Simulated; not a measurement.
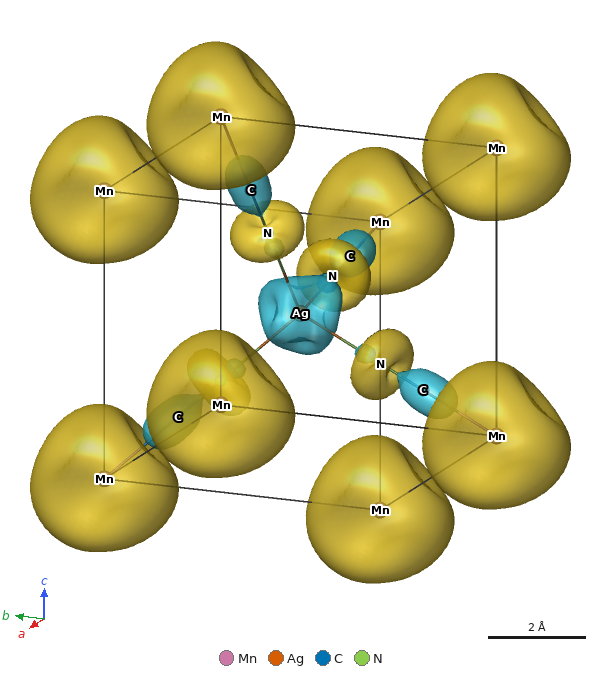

*MnAgC$_{4}$N$_{4}$. Isosurfaces of the spin density at +0.02 (yellow) and −0.02 e/Å³ (cyan), seen at an oblique angle. Sticks mark near contacts.*

Space group P-43m; a structure generated by program, which may or may not match a known phase; spin-polarised.

The calculation used an electronic-structure code, DFT PBE, scalar-relativistic, plane waves, PAW.

Question: Where is the spin, and how is it ordered?

Answer: The largest spin moments sit on Mn: +3.2 μB in one cell of 10 atoms, with smaller moments on other sites: Ag (up to −0.14 μB): parallel main moments, as they must be, since the calculation's own cell holds one magnetic site. The cell of the calculation (10 atoms) carries 4.0 μB of net spin moment.

The PBE cell relaxation behind this (10 atoms in its input) took 59 s (wall time) on one thread of Intel Xeon 6975P-C (Granite Rapids), with a peak memory of 0.72 GiB. The host was shared, so the time is rough. The program was a development build.
